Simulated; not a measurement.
**Single-point calculation of TiO**

TiO, multiplicity 3, computed with UKS PBE0-D4/def2-SVP.

The geometry comes from this level: PBE0-D4/def2-TZVPP.

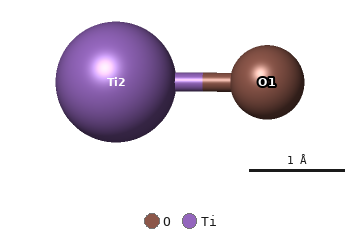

**Figure 1.** The structure as given in the input (ball-and-stick view, seen on its broad side; atoms are numbered from 1 in the order of the input). Sticks mark near contacts.

### Input file
```yaml
crystal:
  periodic: [false, false, false]
  atoms:
    - { symbol: O, position_ang: [0.0, 0.0, 0.04052635] }
    - { symbol: Ti, position_ang: [0.0, 0.0, 1.63735365] }
magnetization:
  spin_polarized: true
  initial_magnetization: 2
basis:
  gaussian: { orbitals: def2-SVP }
hamiltonian:
  xc: pbe0
  dispersion: d4
```

Hardware: 2 threads of Arm Neoverse V1, 24 GiB of memory available, shared host.

Launched with:
```bash
dft run input.yaml --threads 2 --pin off --max-ram 5120MiB --backend cpu --events-out ev --progress --plain --runs-dir out
```

### Log
```
Engine: dft, aarch64-unknown-linux-gnu
Functional definition: PBE0
  parameter a = 0.25
  parameter kappa = 0.804
  parameter beta = 0.06672455060314922
  exchange = (1 - a)*pbe_x(kappa = kappa, mu = beta*pi^2/3) + a*exact_x
  correlation = pbe_c(beta = beta)
478 factors; integrals over basis functions are off by at most 1.3e-3 eV
mean field evaluation 1: about -25140.4078 eV, gradient 4.7e1 eV
mean field evaluation 2: about -24977.5168 eV, gradient 1.7e2 eV
mean field evaluation 4: about -25148.9333 eV, gradient 5.3e0 eV
mean field evaluation 8: about -25149.1476 eV, gradient 3.2e-1 eV
mean field evaluation 16: about -25149.1489 eV, gradient 1.3e-4 eV
mean field -25149.14886553 eV, -924.2141741029 hartree, gradient 9.7e-6 eV, S^2 2.016196; 1 other end points of the search recorded, 0 dependent functions left out
reference -25149.14890350 eV, -924.2141754982 hartree; 16, 14 occupied and 29, 31 virtual orbitals, 478 factors
Total energy: -25149.18152375 eV, -924.2153742703 hartree
```

### Results in brief

- outcome: converged
- total energy: −25149.1815 eV
- mean-field energy: −25149.1489 eV
- ⟨S²⟩: 2.016
- SCF solution under orbital rotations: stable
- wall time: 1.2 s (CPU time 2.3 s)
- peak memory: 0.11 GiB
